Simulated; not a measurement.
# Ligand exchange: C3H6O + GaH2I → C2H3IO + GaH2(CH3)

Species: C3H6O (acetone) `CC(C)=O`, singlet; GaH2I `[GaH2][I]`, singlet; C2H3IO (acetyl iodide) `CC(=O)I`, singlet; GaH2(CH3), singlet. The partners trade CH3 for I: C–CH3 and Ga–I bonds give way to C–I and Ga–CH3.

Shapes, held fixed at every level: PBE0-D4/def2-TZVP. Programs: an electronic-structure code. Electronic energies: no zero-point or thermal term.

| level | kind | ΔE (kJ/mol) | less CCSD(T)/def2-TZVPP |
| --- | --- | --- | --- |
| HF/def2-TZVPP | Hartree–Fock | +185.9 | +44.8 |
| PBE-D4/def2-TZVPP | GGA | +123.2 | -17.9 |
| BHLYP-D4/def2-TZVPP | global hybrid | +158.6 | +17.5 |
| PBE0-D4/def2-TZVPP | global hybrid | +142.5 | +1.4 |
| wB97X-V/def2-TZVPP | range-separated hybrid | +149.1 | +8.0 |
| MP2/def2-TZVPP | perturbation theory | +135.9 | -5.2 |
| CCSD/def2-TZVPP | coupled cluster or CI | +150.1 | +9.0 |
| CCSD(T)/def2-TZVPP | coupled cluster or CI | +141.1 | 0.0 |

The highest level, CCSD(T)/def2-TZVPP, gives ΔE = +141.1 kJ/mol; the levels span +123.2 to +185.9. The column of differences is taken from that level and isn't an error. No measured value is set beside it here. For atoms past krypton def2 sets carry core potentials with scalar relativity. Relativity is left out for Ga. Outer-core shells of Ga, I are correlated in most correlated rows, in sets that cover them unevenly.

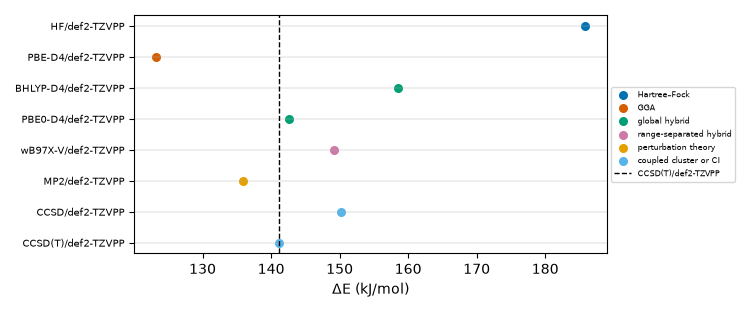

The values of the table, level by level.

Run times: 23 timed runs behind this (inputs of 4 to 10 atoms) took 1.1 s to 2.3 min of wall time each (median 3.3 s), on 2 to 4 threads of Arm Neoverse V1 (where recorded). Of these: PBE-D4/def2-TZVPP single point (4 runs), 1.4 to 2.9 s each; PBE0-D4/def2-TZVP vibrational analysis (3 runs), 29 s to 2.3 min each. This isn't a like-for-like benchmark. Some hosts were shared, so the times are rough. The program was a development build.
